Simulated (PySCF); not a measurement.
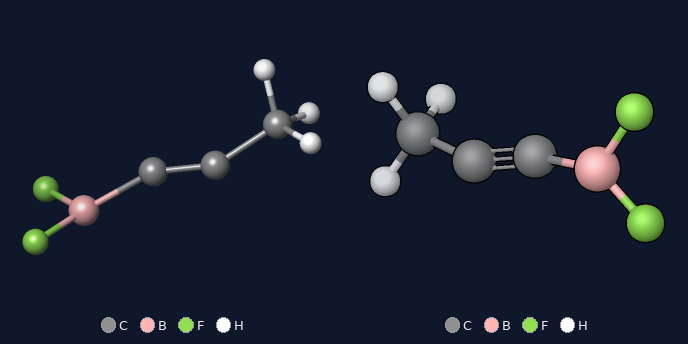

Two views of one molecule.

Geometry: a frame of a GFN2-xTB molecular-dynamics simulation, not a minimum.

What is the molecular formula?

Answer. C₃H₃BF₂, 9 atoms: 3 carbon, 3 hydrogen, 1 boron and 2 fluorine.

Name functional groups in it.

Answer. Among them: alkyne.

What is its SMILES?

Answer. CC#CB(F)F

Cost: the PBE0/pcSseg-1 NMR shielding run behind this (9 atoms in its input) took 17 s (wall time) on one thread (processor not recorded).
